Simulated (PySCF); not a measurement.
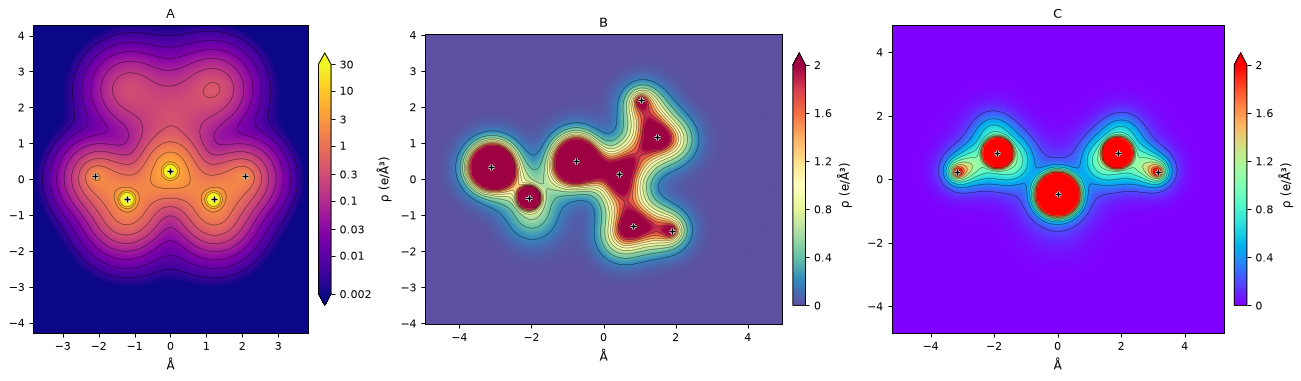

The total electron density of 3 systems, each on a plane through atoms (crosses mark nuclei in the plane).

Theory: CAM-B3LYP/def2-SVPD, SCF density, gas phase in PySCF 2.14.0.

System 1: C₃H₆BF₃O (B(OCMe2)F3), the plane of atoms O2, C3 and C5. Geometry: PBE0-D3(BJ)/def2-SVP.

```xyz
14

B    -0.5213   -0.9503   -1.8690
O    -0.4826   -0.9510   -0.1939
C    -0.0093   -0.0484    0.5011
C    -0.0526   -0.2034    1.9791
C     0.5905    1.1778   -0.0884
H     0.9687   -0.1248    2.3858
H    -0.6259    0.6325    2.4123
H    -0.5056   -1.1611    2.2597
H    -0.1681    1.6615   -0.7231
H     1.3956    0.8747   -0.7755
H     0.9633    1.8691    0.6754
F     0.7958   -0.8778   -2.2134
F    -1.2353    0.1728   -2.1646
F    -1.1326   -2.1152   -2.1423
```

System 2: C₂H₉GeN, the plane of atoms N2, C3 and H6. Geometry: PBE0-D3(BJ)/def2-SVP.

```xyz
13

Ge   -0.0258   -0.0514   -1.6949
N     0.1425    0.2426    0.1099
C     1.0818   -0.5464    0.8621
C    -1.0192    0.6388    0.8615
H     1.4176    0.0057    1.7601
H     1.9790   -0.7638    0.2616
H     0.6716   -1.5178    1.2151
H    -1.6688    1.2938    0.2601
H    -1.6386   -0.2148    1.2138
H    -0.7204    1.2110    1.7597
H     1.3997   -0.1301   -2.2690
H    -0.8081    1.1421   -2.2712
H    -0.7808   -1.3619   -2.0466
```

System 3: CuH₁₂P₄ (SMILES [PH3]->[Cu+](<-[PH3])(<-[PH3])<-[PH3]) (charge +1), the plane of atoms Cu1, P14 and H16. Geometry: PBE0-D3(BJ)/def2-SVP.

```xyz
17

Cu   -0.0004   -0.0091    0.0091
P    -0.0149   -0.0225    2.3192
H     0.5131   -1.1299    3.0322
H    -1.2498    0.0743    3.0096
H     0.6738    0.9994    3.0232
P     2.1774   -0.0083   -0.7487
H     3.0256   -1.1141   -0.4808
H     3.0659    1.0135   -0.3236
H     2.4328    0.0899   -2.1409
P    -1.0816    1.8928   -0.7394
H    -0.5775    3.1726   -0.3906
H    -2.4338    2.1175   -0.3720
H    -1.2261    2.1212   -2.1325
P    -1.0843   -1.8750   -0.8135
H    -0.5825   -3.1701   -0.5227
H    -1.2304   -2.0403   -2.2152
H    -2.4359   -2.1125   -0.4533
```

Question: Match each panel to its system.

Answer: Panel A is system 2, C₂H₉GeN: the plane holds N, C and H. C–N (1.44 Å): ρ at the midpoint is about 2 e/Å³. Panel B is system 1, C₃H₆BF₃O: the plane holds B, O, C, H and F. C–O (1.23 Å): ρ is about 3.1 e/Å³ halfway. Panel C is system 3, CuH₁₂P₄: the plane holds Cu, P and H. Cu–P (2.31 Å): ρ at the midpoint is about 0.51 e/Å³.

Timing: 3 timed runs behind this (TDDFT CAM-B3LYP/def2-SVPD; inputs of 13 to 17 atoms) needed 79 s to 3.8 min of wall time each, on one thread of Intel Xeon at 2.5 GHz. The hosts were shared, so the times are rough.
